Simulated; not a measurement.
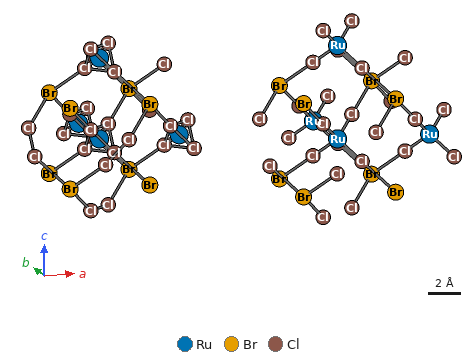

Two geometries of crystalline RuBrCl4 (a generated structure, set up in P-43m) (coarse preliminary run), drawn at one scale. One is the start of a relaxation, the other its converged end. A ball-and-stick model of the atoms within 5.8 Å of the atom that moves most (axes of the cell of the calculation), seen slightly off an axis.

The calculation used an electronic-structure code, DFT PBE, scalar-relativistic, plane waves, PAW. (plane-wave cutoff 420 eV; k-point mesh 4 × 4 × 4; occupations gaussian; smearing width 0.1 eV; collinear spin; cell and atoms relaxed; force threshold 0.04 eV/Å; at most 70 steps)

Which geometry has the lower energy?

The right one is the relaxed one. The largest moves relative to the cell, 0.65 Å, are those of Cl atoms. Ru and Br stay in place. The drawn cell changes as follows: a = b = c 5.163 → 5.968 Å (+15.6 %); the volume changes by +54.4 %. Some distances before and after: Cl–Cl 2.161 → 3.565 Å, Cl–Ru 1.324 → 2.183 Å, Br–Cl 3.148 → 2.985 Å. The space group stays P-43m (No. 215). The energy falls by 130.802 eV per cell of the calculation in 9 accepted moves (11 points after the start). Largest force component: 84 eV/Å at the start, 0.0051 eV/Å at the end. Pressure: 298.70 GPa at the start and 0.20 GPa at the end. The SCF was repeated twice at an unchanged geometry on a basis and grid sized afresh for the cell, which shifted the energy by 90.1 meV per cell of the calculation at most. The program noted that the starting moments weren't kept. The run may lie on a higher electronic state than the lowest, so the end point isn't shown to be the ground-state structure. The run took 3.3 min on 1 thread of Intel(R) Xeon(R) Processor @ 2.70GHz, on a shared host, peak memory 0.49 GiB.
